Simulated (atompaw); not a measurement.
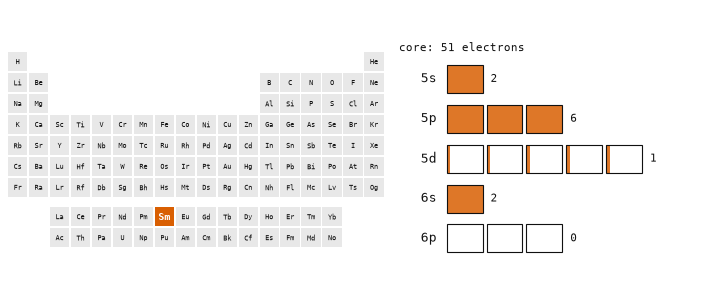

*Left, the place of samarium in the periodic table; right, the valence shells of the reference configuration: a box for each of the 2l + 1 orbitals, shaded by the share of the shell that is filled, with the electron count at the right.*

**Pseudopotential generation for Sm**

System: samarium (Sm, Z = 62), core [Kr] 4d10 4f5, reference valence 5s2 5p6 5d1 6s2 6p0, valence charge 11.
Method: PAW (atompaw) potential, PBE, scalar-relativistic, made with atompaw 4.2.0.5.

### Key numbers

- outcome: generated, with a ghost state
- cutoffs needed: 12 Ry and 25 Ry (the cutoffs, on a coarse ladder, from which the occupation-weighted sum of valence levels, in a spherical-Bessel basis at the reference potential, stays within 10 and 1 mRy of its value at 400 Ry); ghost states and empty shells don't enter this sum
- ghost test: ghost states below the valence levels: s at -381.7 eV, p at -69.7 eV (spherical-Bessel basis up to 400 Ry, 20 bohr box)
- lowest eigenvalue of the overlap operator S in a Bessel basis (separate test): 0.31 (s channel)
- overlap eigenvalues printed by atompaw (projector basis): 0.843, 3.04, 5.39, 8.81, 1.03e+03, 3.33e+07
- share of each valence orbital outside the PAW sphere: 5s 0 %, 6s 78 %, 5p 2 %, 6p 94 %, 5d 37 %
- clearest signs, in the scattering phases, of states that the all-electron atom lacks: d near −0.2 Ry
- range over which the phases arctan(r u′/u) at the test radius agree within 0.05 rad (a looser test near the poles than one of phase shifts): s: up to about 3.9 Ry; p: over the whole range computed; d: not judged, since its reference level lies on a steep step
- valence energy, all-electron and PAW: −527.3657 and −527.3657 Ry
- hardware: 1 CPU thread, shared host
- wall time: 9.5 s

### Notes

The potential has a bound ghost state, so it can't be used as it stands. The largest overlap eigenvalue is huge, which shows projectors of very large norm; these can arise where the partial waves of a channel are much alike inside the sphere. The open f shell is frozen into the core, so the potential fits one valence alone and carries no f magnetism.

### Input file
```
Sm 62
GGA-PBE scalarrelativistic loggrid 2001 logderivrange -5 5 251
6 6 5 4 0 0
6 1 0
5 2 1
4 3 5
0 0 0
c
c
c
c
v
v
c
c
c
v
v
c
c
v
c
2
3.00 2.35 2.90 2.50
n
n
y
1.2
n
modrrkj vanderbiltortho besselshape
3 0 vpsmatchnc
2.40
2.30
2.80
2.85
3.00
3.00
```

The lines that ask for output files, and the closing END, are left off the end of the input.

Command:
```bash
atompaw < Sm.input > Sm.log
```

### Output
```
 Completed calculations for Sm (AE)

 Exchange-correlation type: GGA, Perdew-Burke-Ernzerhof

 Radial integration grid is logarithmic
 r0 =   1.0892634E-04 h =   6.7534333E-03   n =      2001 rmax =   8.0000000E+01

 Scalar relativistic calculation

 AEatom converged in  38 iterations
   nz     =  62.00
   delta  =       9.491024920816E-17

 All Electron Orbital energies:
  n  l      occupancy      energy
  1  0      2.0000000E+00 -3.4313867E+03
  2  0      2.0000000E+00 -5.6113519E+02
  3  0      2.0000000E+00 -1.2338798E+02
  4  0      2.0000000E+00 -2.4928798E+01
  5  0      2.0000000E+00 -3.4336194E+00
  6  0      2.0000000E+00 -2.9362567E-01
  2  1      6.0000000E+00 -5.0056770E+02
  3  1      6.0000000E+00 -1.0445784E+02
  4  1      6.0000000E+00 -1.8697904E+01
  5  1      6.0000000E+00 -1.9107317E+00
  6  1      0.0000000E+00 -9.8217716E-02
  3  2      1.0000000E+01 -7.8839488E+01
  4  2      1.0000000E+01 -9.9552532E+00
  5  2      1.0000000E+00 -2.0146284E-01
  4  3      5.0000000E+00 -5.8510474E-01

 Total energy
   Total                    :   -20854.20831735148386

 ---
 Completed calculations for Sm (SC)

 Exchange-correlation type: GGA, Perdew-Burke-Ernzerhof

 Radial integration grid is logarithmic
 r0 =   1.0892634E-04 h =   6.7534333E-03   n =      2001 rmax =   8.0000000E+01

 Scalar relativistic calculation

 SCatom converged in   1 iterations
   nz     =  62.00
   delta  =       5.802232042955E-17

 Valence Electron Orbital energies:
  n  l      occupancy      energy
   5  0      2.0000000E+00 -3.4336194E+00
   6  0      2.0000000E+00 -2.9362567E-01
   5  1      6.0000000E+00 -1.9107317E+00
   6  1      0.0000000E+00 -9.8217717E-02
   5  2      1.0000000E+00 -2.0146284E-01

 Total energy
   Total                    :   -20854.20831735132379
   Valence                  :     -527.36566071254492

 PAW parameters:
       lmax =            2
         rc =    3.0036347465589861
        irc =         1515
   rc_shape =    2.3553505191499102
    rc_vloc =    2.9039001866937508
    rc_core =    2.5029578784114674
   Vloc: VPS match (norm-conservation) with l= 3;e=   0.0000E+00
   Projector type: modified RKKJ projectors + Vanderbilt ortho.
   Bessel compensation charge shape zeroed at   2.3554E+00

 Number of basis functions     6
 No.   n  nodes  l      Energy         Cp coeff         Occ
  1    5    4    0   -0.3433619E+01  0.4540865E+00  0.2000000E+01
  2    6    5    0   -0.2936257E+00  0.2433952E+01  0.2000000E+01
  3    5    3    1   -0.1910732E+01  0.1134865E+01  0.6000000E+01
  4    6    4    1   -0.9821772E-01  0.2644299E+01  0.0000000E+00
  5    5    2    2   -0.2014628E+00 -0.3499299E+02  0.1000000E+01
  6  999    3    2    0.1200000E+01 -0.2898782E+02  0.0000000E+00

 Eigenvalues of overlap operator (in the basis of projectors):
    1        8.42875900E-01
    2        3.04350165E+00
    3        5.39293113E+00
    4        8.81459682E+00
    5        1.02839471E+03
    6        3.33277771E+07

 Orbital leakage outside PAW augmentation regions
   orb  is_core?  %out_of_sphere
   1 0    T           0.00
   2 0    T           0.00
   3 0    T           0.00
   4 0    T           0.00
   5 0    F           0.41
   6 0    F          78.05
   2 1    T           0.00
   3 1    T           0.00
   4 1    T           0.00
   5 1    F           2.25
   6 1    F          93.83
   3 2    T          -0.00
   4 2    T           0.00
   5 2    F          37.10
   4 3    T           0.61

 Summary of PAW energies
   Total valence energy     :   -527.36565983714956
   Smooth energy            :     -6.90910675932272
   One center               :   -520.45655307782681
   Smooth kinetic           :     11.67279584942640
   Vloc energy              :    -24.43597594673506
   Smooth exch-corr         :     -6.95080428950520
   One-center xc            :   -462.85809332708197
```

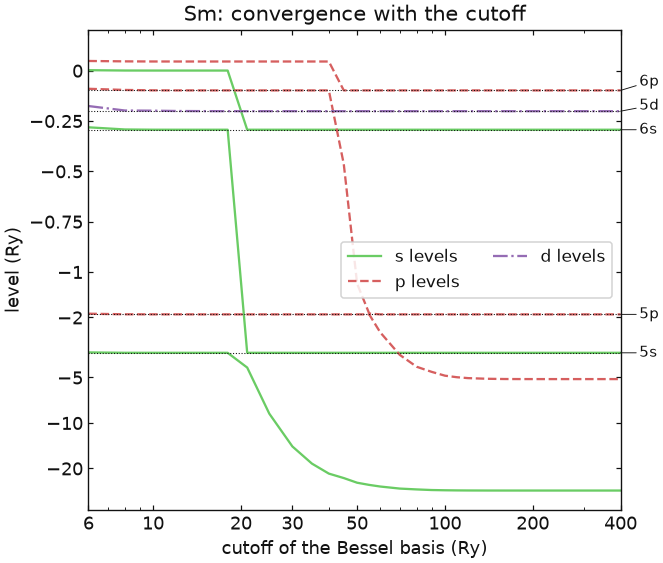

*The pseudo-atom Hamiltonian at the reference potential is diagonalised in spherical Bessel functions (20 bohr box) up to the cutoff. Curves: the lowest levels of each channel that holds a bound state. Dotted lines: the all-electron valence levels.*

- Ghost states: below the valence levels: s at -381.7 eV, p at -69.7 eV. A ghost is a state of the pseudo-atom that lies below a valence level of its channel, or is bound in a channel without one, and matches no all-electron valence level; bound levels above the valence ones can be real empty states. In Ry: s -28.05, p -5.13.
- All-electron valence levels: 5s: -3.4 Ry; 6s: -0.29 Ry; 5p: -1.91 Ry; 6p: -0.10 Ry; 5d: -0.20 Ry.
- Onset of the ghost: the lowest s curve lies clearly below the lowest valence level of its channel from about 21 Ry on and ends at -28.05 Ry.

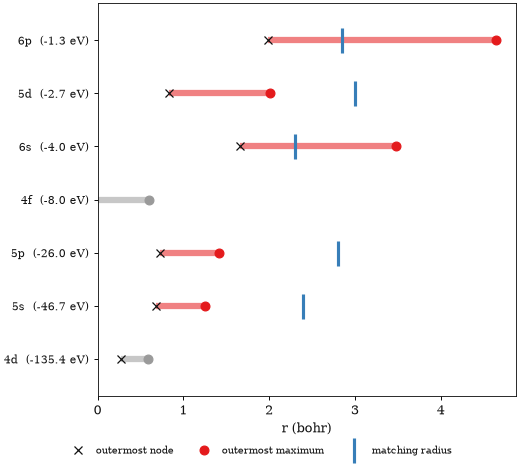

*Outer shells of the all-electron reference atom: each bar runs from the outermost node (or the nucleus) to the outermost maximum of u(r); the tick is the radius chosen for the pseudo-wave. Shells without a tick have no pseudo-wave of their own. Levels, nodes and maxima are from ld1.x, scalar-relativistic.*

- Radii against the shells: 5s: 2.40 bohr, outside the maximum; 5p: 2.80 bohr, outside the maximum; 6s: 2.30 bohr, between node and maximum; 5d: 3.00 bohr, outside the maximum; 6p: 2.85 bohr, between node and maximum.

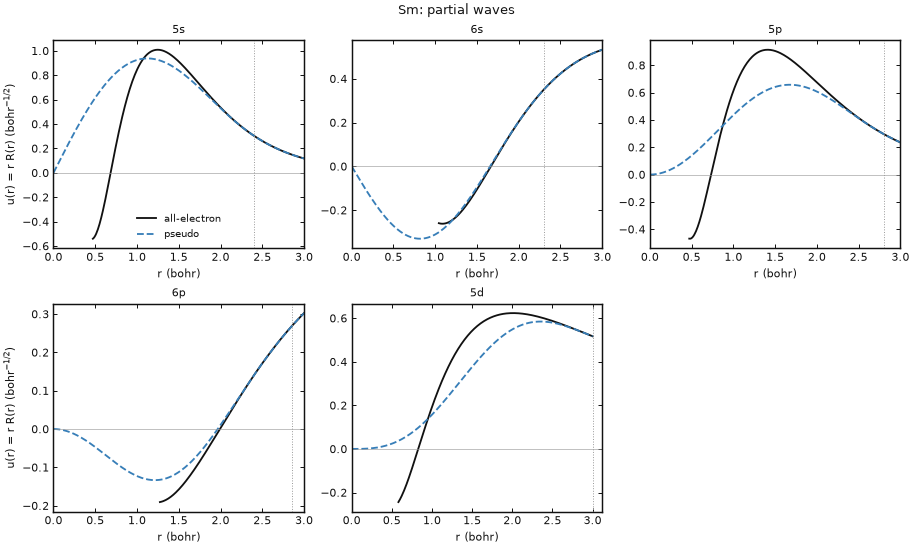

*Partial waves u(r) = r R(r), all-electron (solid) and pseudo (dashed). Dotted lines mark the matching radii. The innermost oscillations of some all-electron curves aren't drawn.*

Pseudo-waves: 5s has no node; 6s has a node at about 1.7 bohr; 5p has no node; 6p has a node at about 2.0 bohr; 5d has no node. A node in 6s and 6p is allowed, since a lower shell of the same l is also in the valence.
